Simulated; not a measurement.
C$_{3}$H$_{4}$FGa

The calculation's input:

```
crystal:
  periodic: [false, false, false]
  atoms:
    - {symbol: C, position_ang: [1.911112, 0.660187, -0.582727]}
    - {symbol: C, position_ang: [1.762531, -0.259382, 0.397381]}
    - {symbol: C, position_ang: [0.740868, -1.353651, 0.106061]}
    - {symbol: F, position_ang: [-0.313663, -0.277061, -3.156638]}
    - {symbol: Ga, position_ang: [0.550337, -0.310204, -1.624373]}
    - {symbol: H, position_ang: [2.589591, 1.507896, -0.552179]}
    - {symbol: H, position_ang: [2.317906, -0.248062, 1.340402]}
    - {symbol: H, position_ang: [1.164492, -2.362053, 0.052161]}
    - {symbol: H, position_ang: [-0.112017, -1.367688, 0.792790]}
basis:
  gaussian:
    orbitals: def2-TZVPD
total_charge: 0
hamiltonian:
  xc: pbe0
output: {forces: true, orbitals: {seedname: orbitals}}
```

Launched as:

```sh
dft run input.yaml --threads 2 --pin off --max-ram 4350MiB --events-out events.jsonl --progress --plain --runs-dir runs
```

Geometry: B3LYP/6-31G*.

Level of theory: isolated molecule in a Gaussian basis; Kohn-Sham density functional theory, functional PBE0.

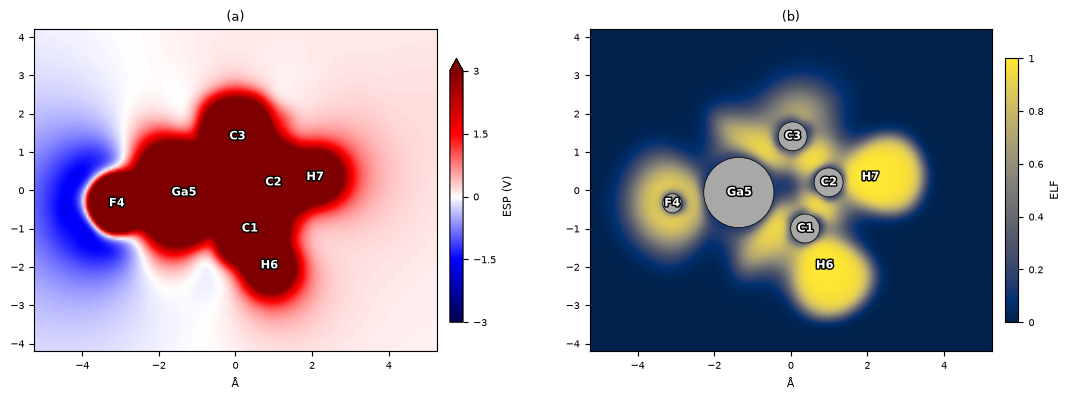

Figure 1. (a) electrostatic potential; (b) electron localisation function on the plane of atoms C3, Ga5 and F4. Grey discs cover the atomic cores in the ELF map.

Read the bonding off the picture.

Answer.
- The plane passes through C, F, Ga and H nuclei.
- C–C (1.35 Å): the ELF peaks at about 0.95 between the atoms; localised, covalent bonding.
- Ga–F (1.76 Å): the ELF peaks at about 0.80 in the valence shell of F, 0.5 Å from its nucleus, and is about 0.20 at the midpoint.
- C–Ga (1.97 Å): the ELF peaks at about 0.85 in the valence shell of C, 0.7 Å from its nucleus, and is about 0.45 at the midpoint.
- C–H (1.09 Å): the ELF climbs to about 1 towards the hydrogen, as it does in any bond to H (an ordinary covalent bond to hydrogen).
- C–C (1.53 Å): the ELF peaks at about 0.95 between the atoms, as expected for localised, covalent bonding.
- The ELF also peaks beside F4, away from the bonds: lone-pair regions.
- In this plane, outside the dense part of the molecule, the potential is most negative (−1.6 V) near F4.

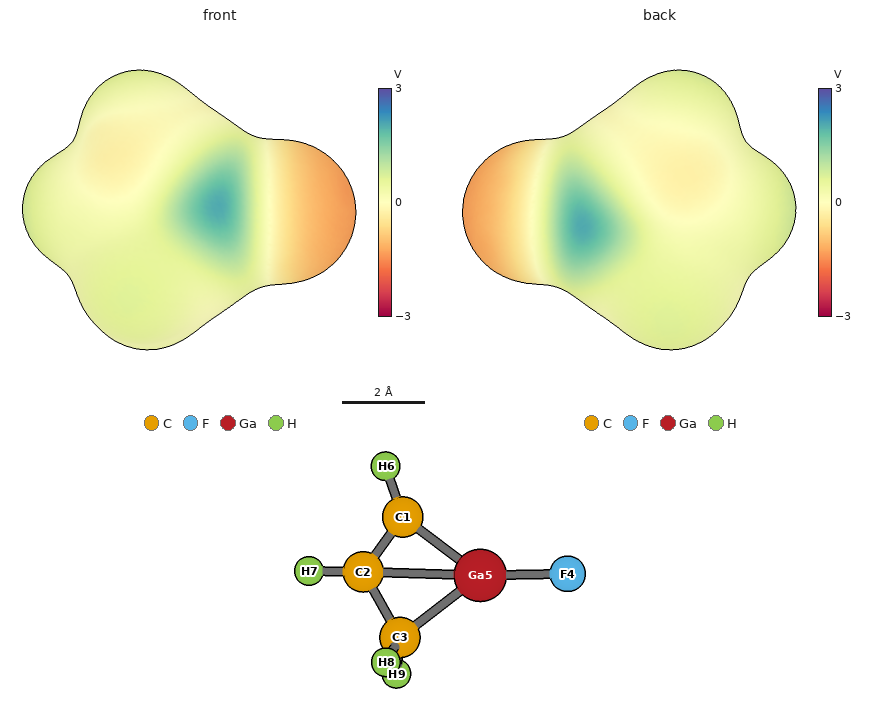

Figure 2. The molecular electrostatic potential painted on the density surface at 0.001 e/bohr³, seen from the front and from behind; the colour scale runs from red (negative) to blue (positive). The bare structure is drawn below in the same view.

Describe the electrostatic potential map.

Answer. The most negative region (about −1.3 V, or −30 kcal/mol for a unit charge) lies over F4, the most positive (about +2.0 V, or +46 kcal/mol for a unit charge) over Ga5.

What dipole moment does the calculation give?

Answer. Its dipole moment is 2.33 D.

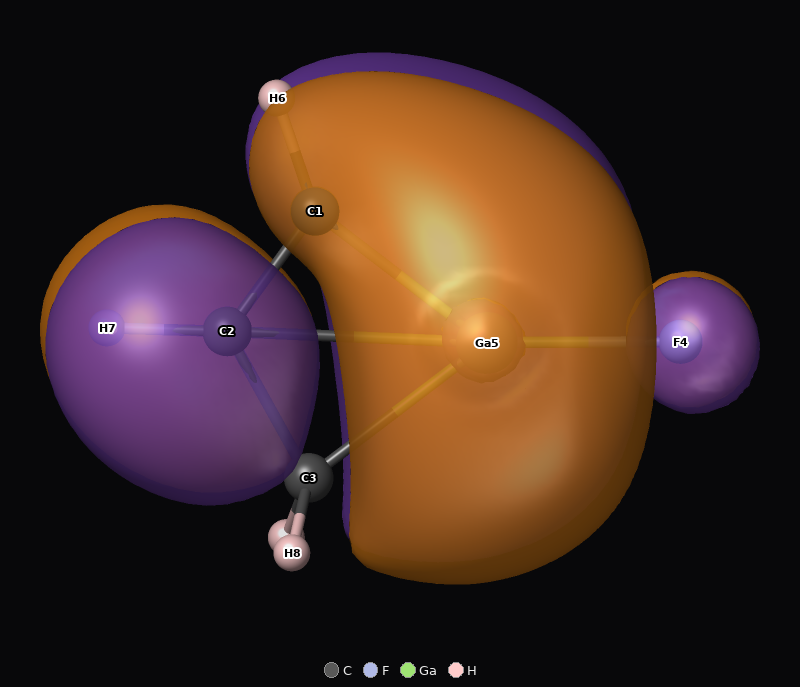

Figure 3. One frontier orbital at ±0.05 Å⁻³ᐟ² (orange and purple are the two phases), seen across its widest extent.

Which orbital is it: HOMO or LUMO?

Answer. The LUMO, at −1.21 eV. By Hirshfeld shares it lies mainly on Ga5 (about 50 %), C2 (about 20 %) and C1 (about 10 %).

The run behind this (9 atoms in its input) took 7.5 s on 2 threads of Intel Xeon Platinum 8488C (Sapphire Rapids). The host was shared, and the program was a development build.
